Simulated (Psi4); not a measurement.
# A Psi4 job on ClGeH2 (SMILES [Cl][GeH2])

Wanted: a single-point energy of ClGeH2.

The calculation is run with Psi4 1.11.

**1. The molecule**

ClGeH2 has 4 atoms, charge 0, and is taken as a doublet. As SMILES, `[Cl][GeH2]`. The coordinates come from a PBE0-D4/def2-TZVP relaxation.

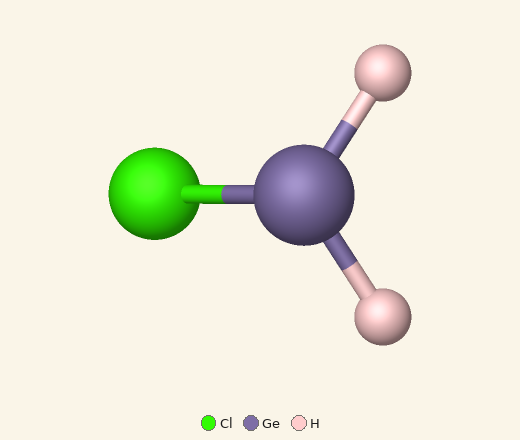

Viewed from a chosen angle; chlorine green, germanium purple, hydrogen pink.

**2. The run**

Contents of clgeh2.inp:

```
memory 1600 mb

molecule {
  0 2
  Cl
  Ge 1 r2
  H 2 r3 1 a3
  H 2 r4 3 a4 1 d4

  r2 = 2.155923
  r3 = 1.546053
  a3 = 106.80676
  r4 = 1.545981
  a4 = 112.30224
  d4 = -116.77052
  symmetry c1
}

set {
  basis       6-311G*
  reference   rohf
  scf_type    cd
  freeze_core true
  mp_type     df
}

E = energy('mp2.5')
```

Launch:

```bash
$ psi4 clgeh2.inp clgeh2.out -n 1
```

clgeh2.out:

```text
Psi4 1.11 release

psi4.driver.p4util.exceptions.MissingMethodError: Method=mp2.5 is not available for any derivative level under conditions MP_TYPE=DF, REFERENCE=ROHF, FREEZE_CORE=TRUE, QC_MODULE=(auto). See Or did you mean? mp2 omp2.5 mp5 mp15 mp20 mp21 mp22 mp23 mp24 mp25 mp26 mp27 mp28 mp29 mp35 mp45 mp55 mp65 mp75 mp85 mp95 mp2-d mp2d

Printing out the relevant lines from the Psithon --> Python processed input file:
    core.set_global_option("BASIS", "6-311G*")
    core.set_global_option("REFERENCE", "rohf")
    core.set_global_option("SCF_TYPE", "cd")
    core.set_global_option("FREEZE_CORE", "true")
    core.set_global_option("MP_TYPE", "df")
--> E = energy('mp2.5')

!----------------------------------------------------------------------------------!
!                                                                                  !
!  Method=mp2.5 is not available for any derivative level under conditions         !
!     MP_TYPE=DF, REFERENCE=ROHF, FREEZE_CORE=TRUE, QC_MODULE=(auto). See          !
! Or did you !
!     mean? mp2 omp2.5 mp5 mp15 mp20 mp21 mp22 mp23 mp24 mp25 mp26 mp27 mp28 mp29  !
!     mp35 mp45 mp55 mp65 mp75 mp85 mp95 mp2-d mp2d                                !
!                                                                                  !
!----------------------------------------------------------------------------------!

    Psi4 run time: 0:00:00.18
```

Wall time 1.1 s (1 thread of Intel Xeon Platinum 8375C at 2.90GHz (Ice Lake), shared host); peak memory 0.14 GiB.

**3. What went wrong**

The program refused the input.

The log says `Method=mp2.5 is not available for any derivative level under conditions`. As typed, the program can't run this.
